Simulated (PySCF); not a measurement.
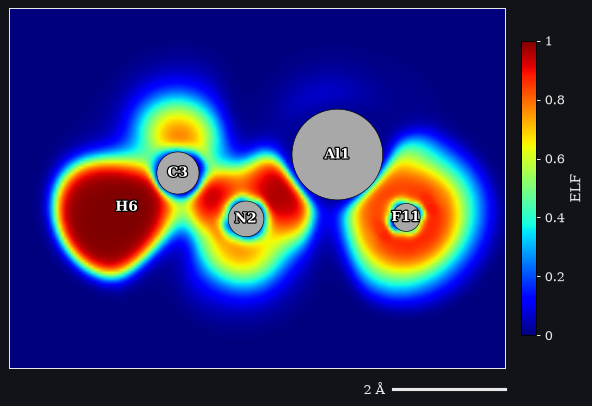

Figure. CH5AlF3N (SMILES C[NH2]->[Al]([F])([F])[F]). Electron localisation function on the plane of atoms N2, Al1 and F11. Grey discs cover the atomic cores.

Geometry: PBE0-D3(BJ)/def2-SVP.

Level of theory: PBE0/pcSseg-1 Al:pcSseg-2, SCF density, gas phase, non-relativistic (PySCF 2.14.0).

```yaml
atoms:
  - { symbol: Al, position_ang: [-0.2253, -0.3094, -1.5021] }
  - { symbol: N, position_ang: [-0.2432, -0.4999, 0.4851] }
  - { symbol: C, position_ang: [0.4205, 0.6486, 1.1267] }
  - { symbol: H, position_ang: [0.2184, -1.3747, 0.7436] }
  - { symbol: H, position_ang: [-1.2100, -0.5867, 0.8058] }
  - { symbol: H, position_ang: [0.4092, 0.5776, 2.2237] }
  - { symbol: H, position_ang: [1.4574, 0.6892, 0.7687] }
  - { symbol: H, position_ang: [-0.0883, 1.5647, 0.8009] }
  - { symbol: F, position_ang: [1.4191, -0.3858, -1.7846] }
  - { symbol: F, position_ang: [-0.9207, 1.2042, -1.6411] }
  - { symbol: F, position_ang: [-1.1389, -1.6133, -1.9958] }
```

**Describe what can be read from this map.**

The section cuts through Al, N, C, H and F sites. C–N (1.47 Å): the ELF peaks at about 0.95 between the atoms, as expected for a covalent bond. Al–F (1.67 Å): the ELF peaks at about 0.85 in the valence shell of F, 0.5 Å from its nucleus, and is about 0.35 at the midpoint. Al–N (2.00 Å): the ELF peaks at about 0.95 between the atoms: a polar covalent bond. C–H (1.10 Å): the ELF climbs to about 1 towards the hydrogen, as it does in any bond to H; an ordinary covalent bond to hydrogen. The ELF also peaks beside F11, away from the bonds: lone-pair regions.

Timing: the PBE0/pcSseg-1 Al:pcSseg-2 NMR shielding run behind this (11 atoms in its input) took 13 s of wall time on one thread of Intel Xeon 6975P-C, with a peak memory of 0.77 GiB. The host was shared, so the time is rough.
